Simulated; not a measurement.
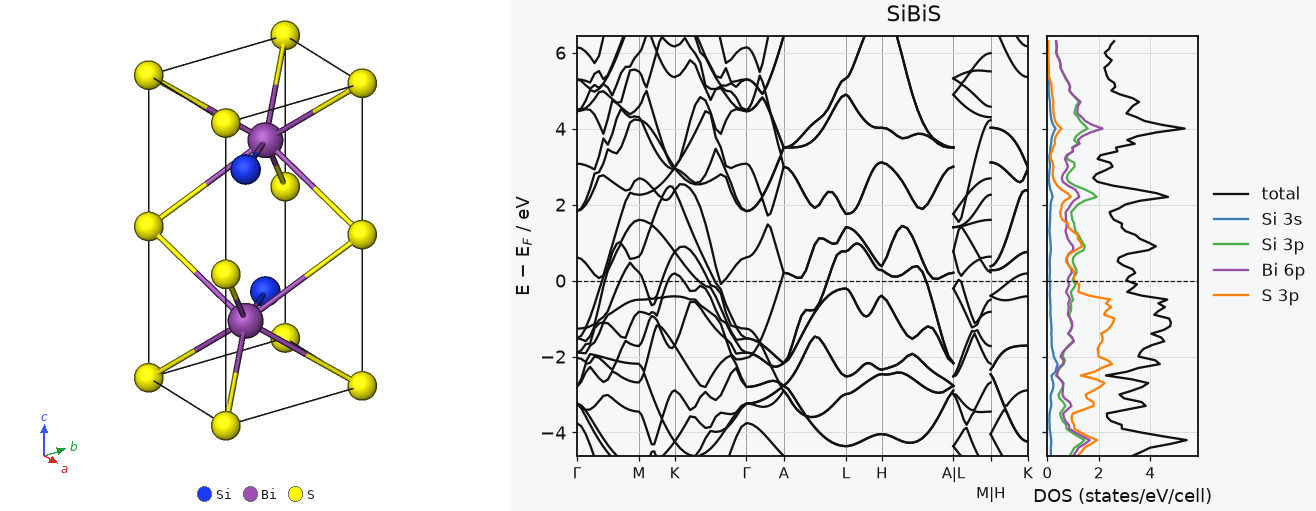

Band structure and density of states, beside the structure. Energies are counted from the Fermi level. The partial curves are projected on Löwdin-orthogonalised atomic shells.

The input:

```
crystal:
  lattice:
    - [4.7673798375, 0.0, 0.0]
    - [-2.3836899187, 4.1286720488, 0.0]
    - [0.0, 0.0, 6.87065144]
  atoms:
    - { symbol: Si, position: [0.3333333333, 0.6666666667, 0.25] }
    - { symbol: Si, position: [0.6666666667, 0.3333333333, 0.75] }
    - { symbol: Bi, position: [0.3333333333, 0.6666666667, 0.75] }
    - { symbol: Bi, position: [0.6666666667, 0.3333333333, 0.25] }
    - { symbol: S, position: [0.0, 0.0, 0.0] }
    - { symbol: S, position: [0.0, 0.0, 0.5] }
basis:
  ecutwfc: 420
kpoints:
  mp_grid: { grid: [12, 12, 6] }
  band_path:
    path:
      - [[0.0, 0.0, 0.0], [0.5, 0.0, 0.0], [0.33333333, 0.33333333, 0.0], [0.0, 0.0, 0.0], [0.0, 0.0, 0.5], [0.5, 0.0, 0.5], [0.33333333, 0.33333333, 0.5], [0.0, 0.0, 0.5]]
      - [[0.5, 0.0, 0.5], [0.5, 0.0, 0.0]]
      - [[0.33333333, 0.33333333, 0.5], [0.33333333, 0.33333333, 0.0]]
    npoints: 14
hamiltonian:
  xc: pbe
scf:
  occupations: { method: gaussian, width: 0.1 }
  n_extra_bands: 15
output:
  forces: true
  stress: true
  eigenvalues: true
  populations: true
  dos: { projected: true, de: 0.02, nscf_kmesh: { grid: [15, 15, 8] } }
  bader: true
  write_density: true
  write_potential: true
  elf: true
  volumetric_format: npy
```

Command:
```bash
dft run input.yaml --threads 1 --pin off --max-ram 2560MiB --backend cpu --events-out ev --progress --plain --runs-dir out
```

Question: Is there a gap at the Fermi level?

Answer: A metal: bands cross the Fermi level along this path.

Question: What carries the states at the Fermi level?

Answer: By projected weight, the states within 0.3 eV of the Fermi level are S 3p (35 %), Si 3p (35 %) and Bi 6p (25 %).

Question: Which levels at A lie nearest to the Fermi level?

Answer: At A the nearest levels lie 2.17 eV below and 0.20 eV above the Fermi level.

The structure is an invented one, so it need not be a known or stable phase. Spin-orbit coupling is left out, which matters for Bi.

Cost: the PBE single point behind this (6 atoms in its input) took 1.9 min of wall time on one thread of Arm Neoverse V1, with a peak memory of 0.69 GiB. The host was shared, and the program was a development build.
